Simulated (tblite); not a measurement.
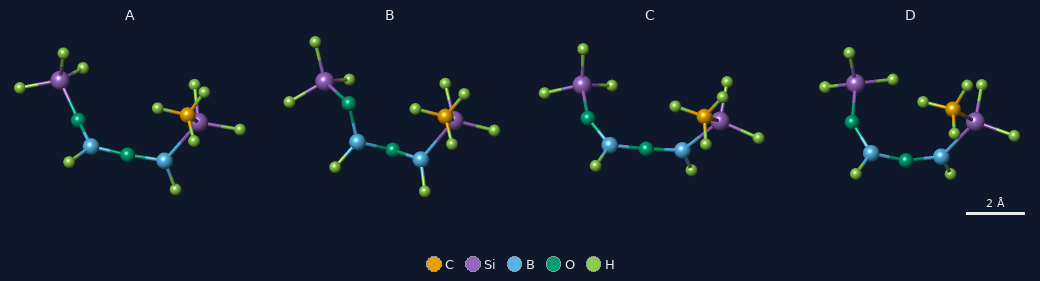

4 geometries from one relaxation of CH10B2O2Si2, in shuffled order. A ball-and-stick model, seen at a tilt.

These are results of GFN2-xTB geometry optimisation, gas phase in tblite 0.8.0, not measurements. 

Q: Put them in the order of the run, from the start to the converged end.

A: B, A, C, D. They are steps 0, 36, 129, 198, at +2.261 eV, +0.131 eV, +0.025 eV relative to the last. After 198 geometry steps the energy has fallen by 2.261 eV. The atom that moves furthest after the best rigid fit is an H atom (1.89 Å). Largest moves by element: H 1.89 Å, O 1.06 Å, B 0.82 Å, C 0.60 Å, Si 0.42 Å. Some distances before and after: B–O 1.452 → 1.308 Å, B–O 1.459 → 1.345 Å, O–Si 1.725 → 1.616 Å, C–Si 1.850 → 1.907 Å. Among the angles between lasting bonds that change: B–O–B 106.6° → 162.4°, B–O–Si 105.5° → 144.9°, B–Si–H 109.6° → 116.3°. Among other motions, groups turn about B–Si by about 105°, B–O by about 95°, O–Si by about 65°.

The GFN2-xTB geometry optimisation behind this (17 atoms in its input) needed 2.6 s of wall time on one thread of Arm Neoverse N1, with a peak memory of 0.18 GiB. The host was shared with other jobs.
